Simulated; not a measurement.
# Electron bands of 1T-SnSe₂ bilayer

1T-SnSe₂ bilayer, with a = 3.835 Å in the plane. The bands below were taken from a PBE calculation by the program (a plane-wave cutoff of 420 eV and 12 × 12 × 1 k-points). Zero is the top of the valence band.

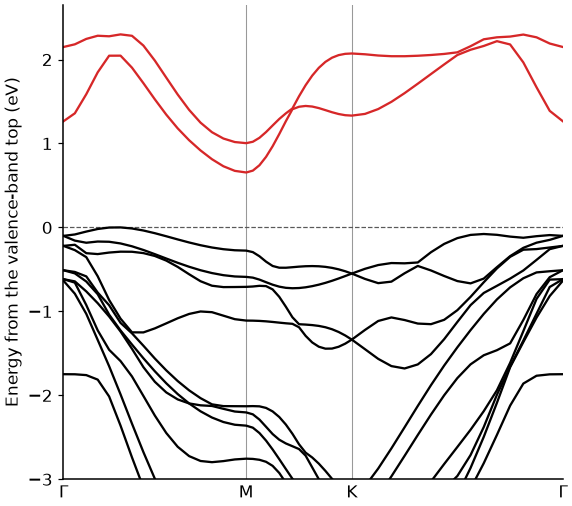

## Read from the plot

1. Where on the path does the valence band peak?
2. Where does the lowest empty state lie?
3. Is the gap on this path direct, and how large is it?

## Answers

1. Between Γ and M (about 31 % of the way from Γ).
2. At M.
3. Indirect, 0.65 eV; the smallest vertical gap is 0.93 eV.

Spin–orbit coupling is left out.

The run (SCF, bands and DOS, PBE-D3(BJ), SnSe2, 6 atoms, k-mesh 12×12×1, cutoff 420 eV) took 46 s on 4 threads of Intel Xeon at 2.50GHz (Skylake/Cascade Lake), shared host.
